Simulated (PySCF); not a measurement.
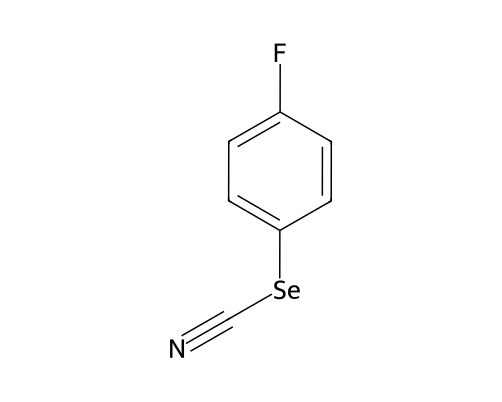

Simulated data, not a measurement (program: PySCF).

> Give its SMILES.

N#C[Se]c1ccc(F)cc1

> What is the molecular formula?

C7H4FNSe.

The PBE0-D3(BJ)/def2-SVP geometry optimisation behind this (14 atoms in its input) took 6.1 min of wall time on one thread (processor not recorded).
